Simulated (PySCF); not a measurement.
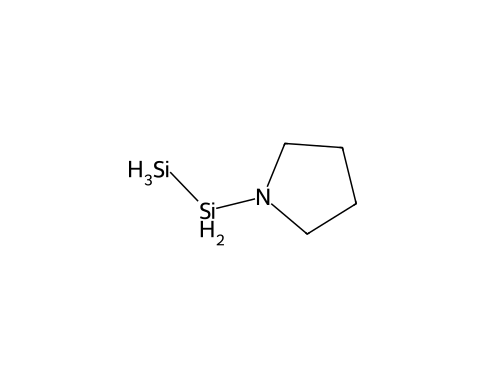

The drawing above gives the connectivity. The computed structure is the end point of a PBE0-D3(BJ)/def2-SVP optimisation. No frequency run is at hand to confirm it as a minimum.

Describe the 3D structure.

It has 20 atoms: 4 carbon, 13 hydrogen, 1 nitrogen and 2 silicon (C₄H₁₃NSi₂). As SMILES it reads `[SiH3][SiH2]N1CCCC1`. Independent rings (smallest set): 1 of 5 members. Among its groups: Si–H bond, Si–N bond. The point group is C1. Coordination, clear cases only: 2 Si tetrahedral; 4 C tetrahedral.

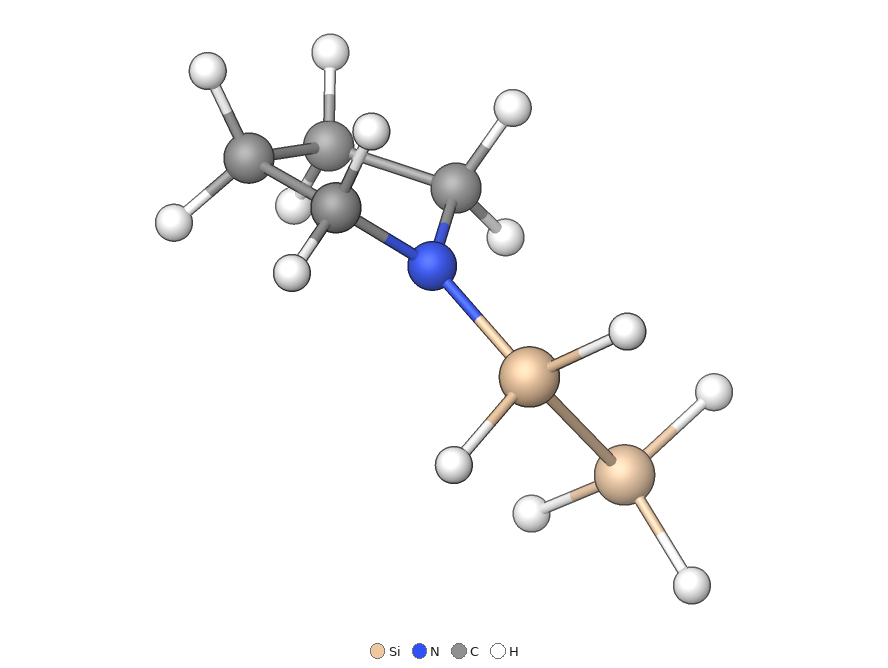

Run time: the PBE0-D3(BJ)/def2-SVP geometry optimisation behind this (20 atoms in its input) took 5.1 min of wall time on one thread (processor not recorded).
